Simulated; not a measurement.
## Electronic structure of CH5Ga (GaH2Me) in real space

Input

```
crystal:
  periodic: [false, false, false]
  atoms:
    - {symbol: Ga, position_ang: [0.526546, 0.921373, 0.005768]}
    - {symbol: H, position_ang: [2.100395, 0.934805, 0.024219]}
    - {symbol: H, position_ang: [-0.242694, 2.293379, -0.047904]}
    - {symbol: C, position_ang: [-0.454557, -0.782663, 0.019685]}
    - {symbol: H, position_ang: [-0.533782, -1.152806, -1.007847]}
    - {symbol: H, position_ang: [-1.467540, -0.669546, 0.408391]}
    - {symbol: H, position_ang: [0.071633, -1.544531, 0.597678]}
basis:
  gaussian: {orbitals: def2-TZVP, initial_orbitals: start.molden}
hamiltonian: {xc: pbe0, dispersion: d4}
output: {forces: true, orbitals: {seedname: orbitals}}
```

Launched as:

```sh
dft run in.yaml --threads 4 --pin off --events-out ev --progress --plain --max-ram 3916MiB
```

Geometry: PBE0-D4/def2-TZVP.

Level of theory: RKS PBE0-D4/def2-TZVP.

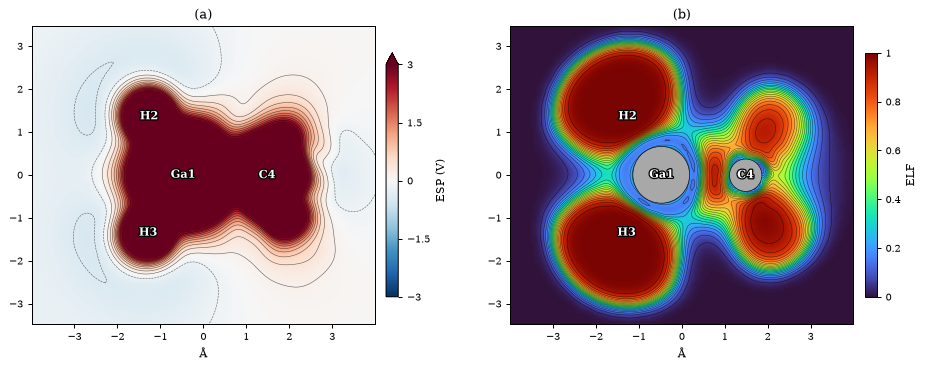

Figure 1. (a) molecular electrostatic potential; (b) ELF on the plane of atoms H3, Ga1 and C4. Grey discs cover the atomic cores in the ELF map.

Read the bonding off the picture.

Atoms in the plane: Ga, H and C.
C–Ga (1.97 Å): the ELF peaks at about 0.90 in the valence shell of C, 0.7 Å from its nucleus, and is about 0.55 at the midpoint.
Ga–H (1.57 Å): the ELF climbs to about 1 towards the hydrogen.
In this plane, outside the dense part of the molecule, the potential is most negative (−0.5 V) near H2.

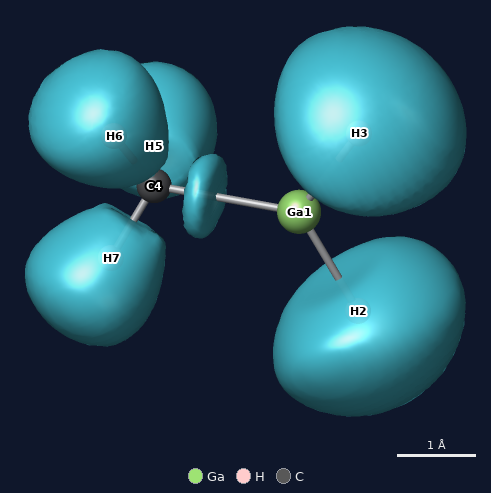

Figure 2. Isosurface of the electron localisation function at 0.8 (cyan), seen at a tilt. Core shells and regions of very low density are left out.

Where are the electrons localised?

At this value the surface marks out five regions around hydrogen nuclei and one lobe of the valence shell of C pointing towards Ga (polar bonds).


 C–H (1.09 Å): the ELF climbs to about 1 towards the hydrogen (a covalent bond by its length).

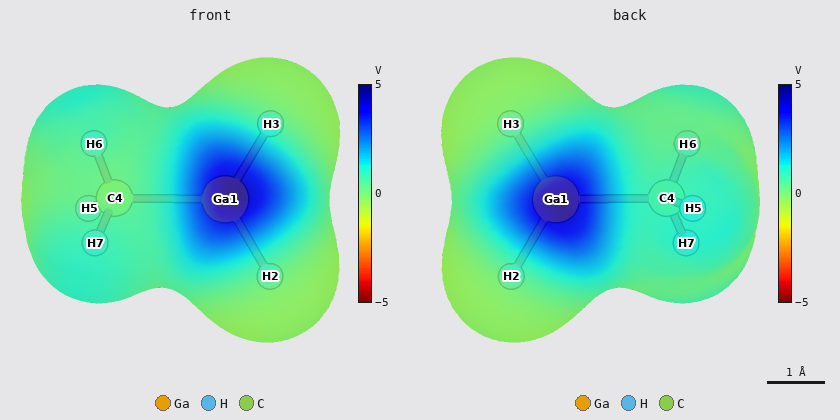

Figure 3. The molecular electrostatic potential painted on the density surface at 0.004 e/bohr³, seen from the front and from behind; red is negative and blue positive.

Where is the surface potential most negative and most positive?

The most negative region (about −0.4 V) lies over H2 and H3, the most positive (about +4.3 V) over Ga1.

Run time: the PBE0-D4/def2-TZVP single point behind this (7 atoms in its input) took 0.75 s on 4 threads of Intel Xeon at 2.6 GHz. The host was shared, so the time is rough. The program was a development build.
